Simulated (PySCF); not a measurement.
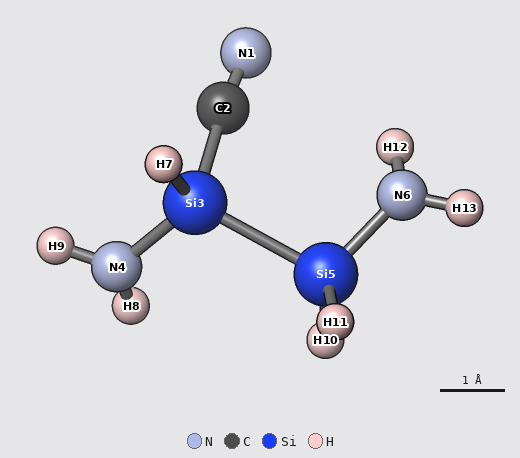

**Figure 1.** The structure as given in the input (ball-and-stick view, seen at a tilt; atoms are numbered from 1 in the order of the input). Bond lengths as drawn: C–N 1.16 Å, C–Si 1.89 Å, H–N 1.01 to 1.02 Å, H–Si 1.49 to 1.51 Å, N–Si 1.72 to 1.73 Å and Si–Si 2.34 Å.

## CH$_{7}$N$_{3}$Si$_{2}$: one change and its effect

System: CH$_{7}$N$_{3}$Si$_{2}$.
Method of the first run: GIAO PBE0/STO-3G NMR shielding, non-relativistic, gas phase (PySCF 2.14.0).

The geometry comes from this level: PBE0-D3(BJ)/def2-SVP. Text and figures count atoms from 1; the logs count them from 0 in places.

Input file, the first run:
```
{"job": {"kind": "nmr", "xc": "PBE0", "basis": "STO-3G", "pop": true}, "charge": 0, "multiplicity": 1}
N     -1.854668     1.443749     2.126957
C     -1.539947     0.629691     1.360662
Si    -0.881433    -0.617749     0.108470
N     -1.543378    -0.440860    -1.469820
Si     1.415190    -0.145805     0.134526
N      1.745724     0.380872     1.745731
H     -1.288549    -1.938358     0.662307
H     -1.234259     0.327979    -2.054139
H     -2.514667    -0.669526    -1.651151
H      1.668041     0.832874    -0.982986
H      2.231088    -1.360363    -0.167545
H      1.105422     1.024181     2.200796
H      2.696892     0.516812     2.067831
```

The first line tells a small driver script what to run in PySCF; the rest is the geometry in Å.

Launched with:
```bash
OMP_NUM_THREADS=1 python <driver script> task.json out
```

Hardware: 1 CPU thread, shared host.

Output (the first run):
```
coarse grid: 11864 points
cycle   1  E = -775.6482976063  dE =  3.616e-01  |g| = 6.785e-01  |ddm| = 4.560e+00
cycle   2  E = -775.4771559155  dE =  1.711e-01  |g| = 1.073e+00  |ddm| = 1.989e+00
cycle   3  E = -775.7680595397  dE = -2.909e-01  |g| = 3.040e-01  |ddm| = 1.320e+00
cycle   4  E = -775.7920035592  dE = -2.394e-02  |g| = 2.954e-02  |ddm| = 3.214e-01
cycle   5  E = -775.7922675443  dE = -2.640e-04  |g| = 3.852e-03  |ddm| = 4.532e-02
cycle   6  E = -775.7922730286  dE = -5.484e-06  |g| = 1.571e-03  |ddm| = 9.642e-03
final grid: 105640 points
cycle   7  E = -775.7571209249  dE = -7.922e-06  |g| = 4.478e-03  |ddm| = 1.465e-02
cycle   8  E = -775.7571205051  dE =  4.197e-07  |g| = 4.755e-03  |ddm| = 1.260e-02
cycle   9  E = -775.7571265243  dE = -6.019e-06  |g| = 1.650e-03  |ddm| = 6.714e-03
cycle  10  E = -775.7571272132  dE = -6.889e-07  |g| = 4.583e-05  |ddm| = 1.509e-03
cycle  11  E = -775.7571272140  dE = -8.049e-10  |g| = 2.481e-05  |ddm| = 1.341e-04
converged SCF energy = -775.7571272140

GIAO shielding tensors (ppm)
atom      isotropic    diamagn.    paramagn.     s11        s22        s33       span
  0 N       33.618     322.577    -288.959   -107.092   -104.370    312.315    419.407
  1 C      130.897     268.458    -137.561     48.921     54.595    289.174    240.253
  2 Si     561.280     869.401    -308.121    522.535    548.208    613.098     90.563
  3 N      331.482     311.842      19.640    293.161    308.149    393.137     99.976
  4 Si     568.323     869.814    -301.491    530.239    541.922    632.809    102.569
  5 N      339.190     312.123      27.067    294.333    305.525    417.711    123.378
  6 H       29.711      30.631      -0.920     25.766     27.138     36.229     10.463
  7 H       33.775      31.458       2.318     23.991     31.651     45.683     21.692
  8 H       33.606      29.787       3.819     24.100     29.522     47.196     23.097
  9 H       30.151      32.525      -2.374     25.917     28.106     36.430     10.513
 10 H       30.135      30.983      -0.848     26.021     27.331     37.051     11.030
 11 H       33.856      31.984       1.872     23.110     31.971     46.488     23.378
 12 H       34.304      30.012       4.292     24.090     30.091     48.731     24.641
```

The input of the second run differs as follows (lines with − go, lines with + come):
```diff
-"basis": "STO-3G"
+"basis": "6-311+G(2d,p)"
```

How does the second run compare with the first run?

The total energy of the second run is 5929.4 kcal/mol lower, which measures the change of settings and not a stability. The HOMO goes from −3.82 to −7.58 eV. The LUMO goes from 4.36 to −1.10 eV. The dipole moment goes from 2.94 to 3.00 D. Of all shieldings, the largest change is that of Si5, by −166.4 ppm. Diffuse functions give room to the loosely bound empty orbitals, which lowers the LUMO. The SCF takes 14 iterations against 11. The basis functions go from 45 to 220.

Output (the second run):
```
coarse grid: 11864 points
cycle   1  E = -785.1285829018  dE =  3.557e-01  |g| = 6.280e-01  |ddm| = 3.010e+00
cycle   2  E = -784.9720071172  dE =  1.566e-01  |g| = 1.047e+00  |ddm| = 1.104e+00
cycle   3  E = -785.2012376783  dE = -2.292e-01  |g| = 2.328e-01  |ddm| = 7.398e-01
cycle   4  E = -785.2114288824  dE = -1.019e-02  |g| = 8.002e-02  |ddm| = 1.720e-01
cycle   5  E = -785.2127796915  dE = -1.351e-03  |g| = 1.307e-02  |ddm| = 5.844e-02
cycle   6  E = -785.2128172472  dE = -3.756e-05  |g| = 2.707e-03  |ddm| = 1.292e-02
cycle   7  E = -785.2128189413  dE = -1.694e-06  |g| = 6.791e-04  |ddm| = 3.441e-03
final grid: 105640 points
cycle   8  E = -785.2062230117  dE = -3.060e-05  |g| = 7.682e-03  |ddm| = 3.359e-02
cycle   9  E = -785.2062098990  dE =  1.311e-05  |g| = 1.107e-02  |ddm| = 1.162e-02
cycle  10  E = -785.2062344579  dE = -2.456e-05  |g| = 1.500e-03  |ddm| = 6.939e-03
cycle  11  E = -785.2062348961  dE = -4.382e-07  |g| = 5.783e-04  |ddm| = 1.159e-03
cycle  12  E = -785.2062349640  dE = -6.790e-08  |g| = 1.417e-04  |ddm| = 4.160e-04
cycle  13  E = -785.2062349690  dE = -4.949e-09  |g| = 1.747e-05  |ddm| = 1.473e-04
cycle  14  E = -785.2062349691  dE = -9.641e-11  |g| = 3.904e-06  |ddm| = 2.847e-05
converged SCF energy = -785.2062349691

GIAO shielding tensors (ppm)
atom      isotropic    diamagn.    paramagn.     s11        s22        s33       span
  0 N      -81.172     322.656    -403.829   -268.985   -253.539    279.008    547.993
  1 C       58.309     266.769    -208.461    -58.105    -54.685    287.716    345.821
  2 Si     403.738     879.724    -475.986    358.638    379.176    473.400    114.762
  3 N      251.924     318.913     -66.989    232.440    257.113    266.219     33.778
  4 Si     401.924     879.596    -477.672    349.225    384.468    472.079    122.853
  5 N      262.983     320.036     -57.053    236.498    253.298    299.154     62.657
  6 H       26.363      28.208      -1.844     23.555     25.055     30.480      6.926
  7 H       31.273      32.454      -1.182     24.340     28.582     40.897     16.557
  8 H       31.053      29.895       1.158     24.139     27.133     41.888     17.750
  9 H       26.250      29.567      -3.316     22.788     24.740     31.223      8.434
 10 H       26.398      28.793      -2.395     23.604     24.896     30.693      7.089
 11 H       31.065      33.214      -2.149     22.992     28.823     41.380     18.388
 12 H       31.605      30.454       1.150     24.033     27.577     43.204     19.171
```

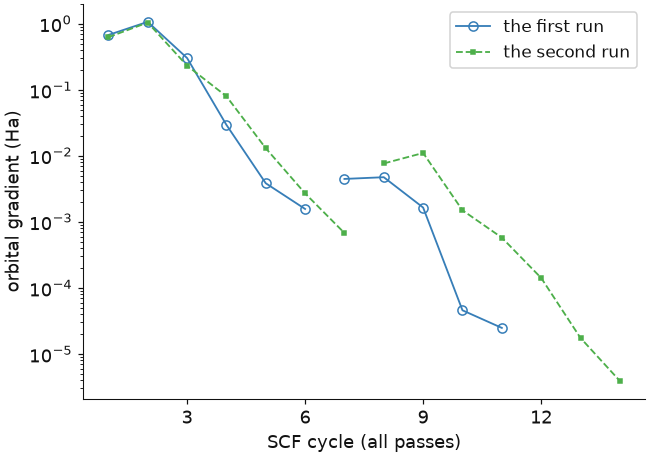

**Figure 2.** Convergence of the two runs: orbital gradient against the SCF cycle. A break in a curve parts two SCF passes (coarse and final grid). The first run takes 11 cycles in all, and the second run takes 14.

The two runs side by side:

| quantity | the first run | the second run |
| --- | --- | --- |
| outcome | converged | converged |
| total energy (hartree) | −775.757127 | −785.206235 |
| HOMO (eV) | −3.82 | −7.58 |
| LUMO (eV) | 4.36 | −1.10 |
| dipole moment (D) | 2.94 | 3.00 |
| shielding of N1 (ppm) | 33.6 | −81.2 |
| shielding of C2 (ppm) | 130.9 | 58.3 |
| shielding of Si3 (ppm) | 561.3 | 403.7 |
| shielding of N4 (ppm) | 331.5 | 251.9 |
| shielding of Si5 (ppm) | 568.3 | 401.9 |
| shielding of N6 (ppm) | 339.2 | 263.0 |
| shielding of H10 (ppm) | 30.2 | 26.3 |
| SCF iterations | 11 | 14 |
| basis functions | 45 | 220 |
| wall time (shared host) | 5.8 s | 42 s |

Hardware for the timed runs behind this: one thread of Arm Neoverse N1. The machines were shared with other jobs.
